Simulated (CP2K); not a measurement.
# Si2NH6 (SMILES [SiH2]N[SiH3]) at UBLYP-D3(BJ)/DZVP-MOLOPT-SR-GTH (core potential)

What is the vertical ionisation energy of Si2NH6 at UBLYP-D3(BJ)/DZVP-MOLOPT-SR-GTH (core potential)? 

The results are computed with CP2K 2026.2.

2 further runs of the same task are left out: 2 set aside as unsound or not needed.

## (1) The system as given

The species is Si2NH6 (9 atoms), meant as a doublet with charge 0. SMILES: `[SiH2]N[SiH3]`. The coordinates come from a PBE0-D4/def2-TZVP relaxation. This is one conformer, not always the lowest.

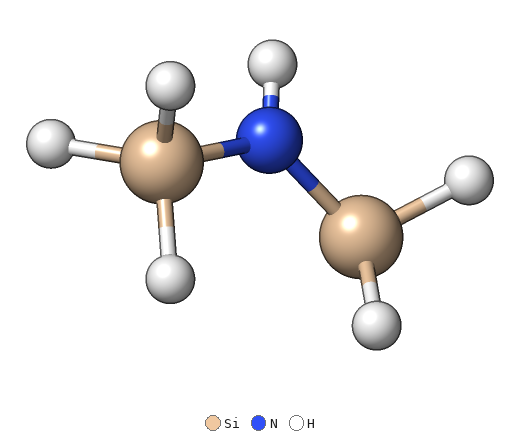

The structure, seen from a chosen angle (silicon light orange, nitrogen blue, hydrogen white).

## (2) A single-point energy at UBLYP-D3(BJ)/DZVP-MOLOPT-SR-GTH (core potential)

File molecule.inp:

```
&FORCE_EVAL
    METHOD QUICKSTEP
    &DFT
        BASIS_SET_FILE_NAME BASIS_MOLOPT
        POTENTIAL_FILE_NAME GTH_POTENTIALS
        CHARGE 0
        MULTIPLICITY 2
        SPIN_POLARIZED T
        &QS
            METHOD GPW
            EPS_DEFAULT 1.0E-10
        &END QS
        &MGRID
            CUTOFF 400
            REL_CUTOFF 50
            NGRIDS 4
        &END MGRID
        &POISSON
            PERIODIC NONE
            POISSON_SOLVER MULTIPOLE
        &END POISSON
        &SCF
            SCF_GUESS ATOMIC
            EPS_SCF 1.0E-06
            MAX_SCF 40
            &OT ON
                MINIMIZER DIIS
                PRECONDITIONER FULL_ALL
            &END OT
            &OUTER_SCF
                EPS_SCF 1.0E-06
                MAX_SCF 10
            &END OUTER_SCF
        &END SCF
        &XC
            &XC_FUNCTIONAL BLYP
            &END XC_FUNCTIONAL
            &VDW_POTENTIAL
                POTENTIAL_TYPE PAIR_POTENTIAL
                &PAIR_POTENTIAL
                    TYPE DFTD3(BJ)
                    PARAMETER_FILE_NAME dftd3.dat
                    REFERENCE_FUNCTIONAL BLYP
                    R_CUTOFF 15
                &END PAIR_POTENTIAL
            &END VDW_POTENTIAL
        &END XC
        &PRINT
            &MOMENTS
                PERIODIC F
                REFERENCE COM
                MAX_MOMENT 1
            &END MOMENTS
            &MO_CUBES
                NLUMO 1
                NHOMO -1
                WRITE_CUBE F
            &END MO_CUBES
            &HIRSHFELD OFF
            &END HIRSHFELD
        &END PRINT
    &END DFT
    &SUBSYS
        &CELL
            ABC [angstrom] 10.6 10.8 11.4
            PERIODIC NONE
        &END CELL
        &COORD
            UNIT bohr
            Si    -2.2693721     1.7485636    -1.7922163
            N      0.3720871     1.1825906     0.0476211
            Si     1.1559455    -1.5505203     1.6633369
            H     -3.0547423    -0.7029781    -2.9375793
            H     -1.5928502     3.6158020    -3.8000503
            H      1.4439397     2.7198828     0.4198971
            H      3.7465710    -2.4122354     0.9928621
            H     -0.7146944    -3.5024184     0.9231312
            H      1.0801675    -1.1861811     4.4510609
        &END COORD
        &TOPOLOGY
            &CENTER_COORDINATES
            &END CENTER_COORDINATES
        &END TOPOLOGY
        &KIND Si
            BASIS_SET DZVP-MOLOPT-SR-GTH-q4
            POTENTIAL GTH-BLYP-q4
        &END KIND
        &KIND N
            BASIS_SET DZVP-MOLOPT-SR-GTH-q5
            POTENTIAL GTH-BLYP-q5
        &END KIND
        &KIND H
            BASIS_SET DZVP-MOLOPT-SR-GTH-q1
            POTENTIAL GTH-BLYP-q1
        &END KIND
    &END SUBSYS
&END FORCE_EVAL

&GLOBAL
    PROJECT molecule
    RUN_TYPE ENERGY
    PRINT_LEVEL MEDIUM
&END GLOBAL
```

On the command line:

```
$ OMP_NUM_THREADS=1 cp2k.psmp molecule.inp > molecule.out
```

The program printed:

```text
CP2K| version string:                                       CP2K version 2026.2
[...]
 GLOBAL| Method name                                                        CP2K
[...]
 GLOBAL| Run type                                                         ENERGY
[...]
 DFT| Spin unrestricted (spin-polarized) Kohn-Sham calculation               UKS
 DFT| Multiplicity                                                             2
[...]
 DFT| Charge                                                                   0
[...]
 FUNCTIONAL| BECKE88:
 FUNCTIONAL| LYP:
[...]
 QS| Method:                                                                 GPW
[...]
 QS| Density cutoff [a.u.]:                                                200.0
[...]
 QS| Relative density cutoff [a.u.]:                                        25.0
[...]
                             - Atoms:                                          9
[...]
                             - Spherical basis functions:                     69
[...]
 Number of electrons:                                                         10
[...]
     1 OT DIIS     0.15E+00    4.3     0.11360728       -19.4484171373 -1.94E+01
[...]
    25 OT DIIS     0.15E+00    4.6     0.00000098       -21.2553910432 -5.30E-10
  *** SCF run converged in    25 steps ***
[...]
  Overlap energy of the core charge distribution:               0.00000013771980
  Self energy of the core charge distribution:                -53.91023299606053
  Core Hamiltonian energy:                                     14.89150740408062
  Hartree energy:                                              24.80436494710712
  Exchange-correlation energy:                                 -7.02550926953467
  Dispersion energy:                                           -0.01552126650230
  Total energy:                                               -21.25539104318997
[...]
                     Mulliken Population Analysis
 #  Atom  Element  Kind  Atomic population (alpha,beta) Net charge  Spin moment
       1     Si       1         2.390384     1.594308     0.015308     0.796076
       2     N        2         2.718061     2.609423    -0.327484     0.108639
       3     Si       1         1.989613     1.987292     0.023095     0.002321
       4     H        3         0.503866     0.462001     0.034133     0.041865
       5     H        3         0.507346     0.457735     0.034919     0.049610
       6     H        3         0.439168     0.443394     0.117438    -0.004226
       7     H        3         0.484661     0.479796     0.035543     0.004865
       8     H        3         0.483734     0.483698     0.032568     0.000036
       9     H        3         0.483168     0.482353     0.034479     0.000814
 # Total charge and spin       10.000000     9.000000     0.000000     1.000000
[...]
  Dipole moment [Debye]
    X=  0.7448180E+00 Y=  0.5031344E+00 Z=  0.5021369E+00  Total=      1.0295822
[...]
 HOMO - LUMO gap [eV] :    4.084899
 ENERGY| Total FORCE_EVAL ( QS ) energy [hartree]            -21.255391043189970
[...]
```

It took 2.1 min on 1 thread of Intel Xeon Platinum 8259CL at 2.50GHz (Skylake/Cascade Lake), shared host; peak memory 1.3 GiB.

## (3) The singlet cation, same level

File run.inp:

```
&GLOBAL
  PROJECT_NAME run
  RUN_TYPE ENERGY
  PRINT_LEVEL MEDIUM
&END
&FORCE_EVAL
  METHOD QUICKSTEP
  &DFT
    BASIS_SET_FILE_NAME BASIS_MOLOPT
    POTENTIAL_FILE_NAME GTH_POTENTIALS
    CHARGE 1
    &QS
      METHOD GPW
      EPS_DEFAULT 1.0E-10
    &END
    &MGRID
      CUTOFF 400
      REL_CUTOFF 50
      NGRIDS 4
    &END
    &POISSON
      PERIODIC NONE
      POISSON_SOLVER MULTIPOLE
    &END
    &SCF
      SCF_GUESS ATOMIC
      EPS_SCF 1.0E-06
      MAX_SCF 50
      &OT
        MINIMIZER DIIS
        PRECONDITIONER FULL_ALL
      &END
      &OUTER_SCF
        EPS_SCF 1.0E-06
        MAX_SCF 10
      &END
    &END
    &XC
      &XC_FUNCTIONAL BLYP
      &END
      &VDW_POTENTIAL
        POTENTIAL_TYPE PAIR_POTENTIAL
        &PAIR_POTENTIAL
          TYPE DFTD3(BJ)
          PARAMETER_FILE_NAME dftd3.dat
          REFERENCE_FUNCTIONAL BLYP
          R_CUTOFF 15
        &END
      &END
    &END
    &PRINT
      &MOMENTS
        PERIODIC F
        REFERENCE COM
        MAX_MOMENT 1
      &END
      &MO_CUBES
        NLUMO 5
        NHOMO -1
        WRITE_CUBE F
      &END
      &HIRSHFELD OFF
      &END
    &END
  &END
  &SUBSYS
    &CELL
      ABC 10.6 10.8 11.4
      PERIODIC NONE
    &END
    &COORD
      Si    -1.200900     0.925300    -0.948400
      N      0.196900     0.625800     0.025200
      Si     0.611700    -0.820500     0.880200
      H     -1.616500    -0.372000    -1.554500
      H     -0.842900     1.913400    -2.010900
      H      0.764100     1.439300     0.222200
      H      1.982600    -1.276500     0.525400
      H     -0.378200    -1.853400     0.488500
      H      0.571600    -0.627700     2.355400
    &END
    &TOPOLOGY
      &CENTER_COORDINATES
      &END
    &END
    &KIND Si
      BASIS_SET DZVP-MOLOPT-SR-GTH-q4
      POTENTIAL GTH-BLYP-q4
    &END
    &KIND N
      BASIS_SET DZVP-MOLOPT-SR-GTH-q5
      POTENTIAL GTH-BLYP-q5
    &END
    &KIND H
      BASIS_SET DZVP-MOLOPT-SR-GTH-q1
      POTENTIAL GTH-BLYP-q1
    &END
  &END
&END
```

On the command line:

```
$ OMP_NUM_THREADS=1 cp2k.psmp -i run.inp > run.out 2>&1
```

The program printed, shortened:

```text
CP2K| version string:                                       CP2K version 2026.2
[...]
 GLOBAL| Method name                                                        CP2K
[...]
 GLOBAL| Run type                                                         ENERGY
[...]
 DFT| Spin restricted Kohn-Sham (RKS) calculation                            RKS
 DFT| Multiplicity                                                             1
[...]
 DFT| Charge                                                                   1
[...]
 FUNCTIONAL| BECKE88:
 FUNCTIONAL| LYP:
[...]
 QS| Method:                                                                 GPW
[...]
 QS| Density cutoff [a.u.]:                                                200.0
[...]
 QS| Relative density cutoff [a.u.]:                                        25.0
[...]
                             - Atoms:                                          9
[...]
                             - Spherical basis functions:                     69
[...]
 Number of electrons:                                                         18
[...]
     1 OT DIIS     0.15E+00    2.3     0.26543986       -19.1087815734 -1.91E+01
[...]
    36 OT DIIS     0.15E+00    2.2     0.00000089       -20.9871628143 -4.12E-11
  *** SCF run converged in    36 steps ***
[...]
  Overlap energy of the core charge distribution:               0.00000013771971
  Self energy of the core charge distribution:                -53.91023299606053
  Core Hamiltonian energy:                                     14.49508771379132
  Hartree energy:                                              25.15390003192316
  Exchange-correlation energy:                                 -6.71039643516340
  Dispersion energy:                                           -0.01552126650451
  Total energy:                                               -20.98716281429424
[...]
                     Mulliken Population Analysis
 #  Atom  Element  Kind  Atomic population                           Net charge
       1     Si       1          3.483465                              0.516535
       2     N        2          5.178626                             -0.178626
       3     Si       1          3.830869                              0.169131
[...]
  Dipole moment [Debye]
    X= -0.2005174E+01 Y=  0.2571449E+01 Z= -0.1573596E+01  Total=      3.6206738
[...]
 HOMO - LUMO gap [eV] :    2.149474
 ENERGY| Total FORCE_EVAL ( QS ) energy [hartree]            -20.987162814294241
[...]
```

It took 90 s on 1 thread of Intel Xeon Platinum 8259CL at 2.50GHz (Skylake/Cascade Lake), shared host; peak memory 1.1 GiB.

## (4) What came out

Level: UBLYP-D3(BJ)/DZVP-MOLOPT-SR-GTH (core potential).

```
                                          quantity          value
                      doublet Si2NH6: total energy   -21.25539 Eh
                     doublet Si2NH6: dipole moment         1.03 D
doublet Si2NH6: HOMO energy (highest over α and β)       -4.12 eV
 doublet Si2NH6: LUMO energy (lowest over α and β)       -2.48 eV
                 doublet Si2NH6: dispersion energy  -40.75 kJ/mol
                              doublet Si2NH6: ⟨S²⟩          0.752
                      singlet cation: total energy   -20.98716 Eh
                       singlet cation: HOMO energy      -12.40 eV
                       singlet cation: LUMO energy      -10.25 eV
                     singlet cation: HOMO–LUMO gap        2.15 eV
                 singlet cation: dispersion energy  -40.75 kJ/mol
vertical ionisation energy (to the singlet cation)       7.299 eV
```

Removing an electron at fixed nuclei costs 7.30 eV (168 kcal/mol). Only the singlet of the ionised species was computed; a triplet could lie lower.
